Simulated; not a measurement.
This input was run:

```
crystal:
  lattice:
    - [0.0, 2.6898589773, 2.6898589773]
    - [5.3797179546, 2.6898589773, 2.6898589773]
    - [5.3797179546, 5.3797179546, 0.0]
  atoms:
    - { symbol: Pa, position: [0.0, 0.0, 0.0], spin: 2.0 }
    - { symbol: H, position: [0.25, 0.25, 0.0] }
    - { symbol: H, position: [0.75, 0.75, 0.0] }
    - { symbol: Pa, position: [0.0, 0.0, 0.5], spin: -2.0 }
    - { symbol: H, position: [0.25, 0.25, 0.5] }
    - { symbol: H, position: [0.75, 0.75, 0.5] }
basis:
  ecutwfc: 420
  ecutrho_ratio: 4
kpoints:
  mp_grid: { grid: [5, 5, 5] }
hamiltonian:
  xc: pbe
  hubbard: { sites: [{ species: Pa, l: f, u_eff: 3.0 }] }
scf:
  occupations: { method: gaussian, width: 0.05 }
output:
  forces: true
  stress: true
  eigenvalues: true
  populations: true
  hubbard: { sites: [{ species: Pa, l: f }] }
magnetization:
  spin_polarized: true
```

Command:
```bash
dft run input.yaml --threads 2 --pin off --max-ram 2662MiB --backend cpu --events-out ev --progress --plain --runs-dir out
```

How will the Pa f shell be filled?

Counting eigenvalues over 0.6 as filled, Pa (atom A) has 1 filled f state (f¹), 1 up and 0 down; the eigenvalues sum to 1.4; Pa (atom B) has 1 filled f state (f¹), 0 up and 1 down; the eigenvalues sum to 1.4. The small eigenvalues come from mixing with neighbours' orbitals.

The structure was built from a prototype or by substitution, so it need not be a known phase. The k mesh is coarse for this system. Spin-orbit coupling is left out, which matters for Pa. Open shells can settle in several states, and this one need not be the lowest.

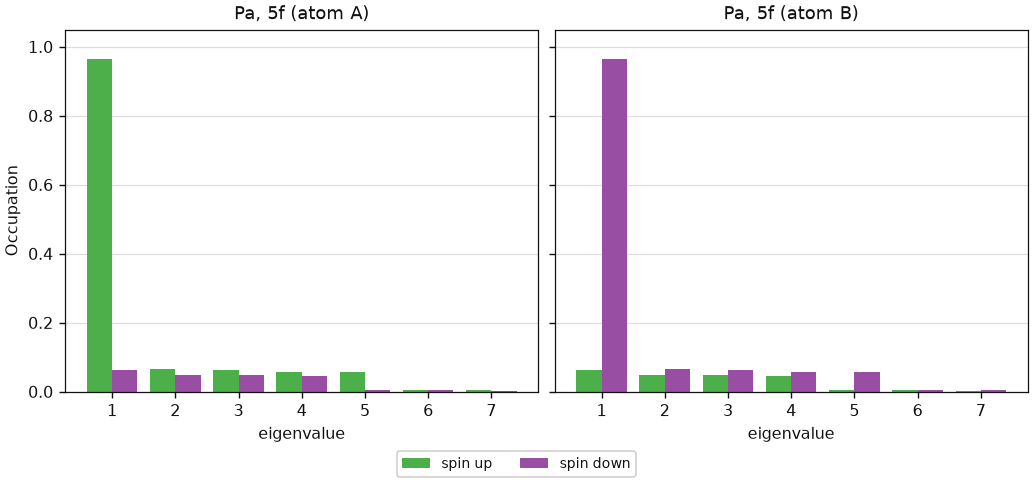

Eigenvalues of the local occupation matrix of the f shell, one panel for each unlike atom (Löwdin-orthogonalised atomic projectors).

A run of the PBE+U single point behind this (6 atoms in its input) took 33 s of wall time on 2 threads of Arm Neoverse V1, with a peak memory of 0.68 GiB. The host was shared, so the time is rough. The program was a development build.
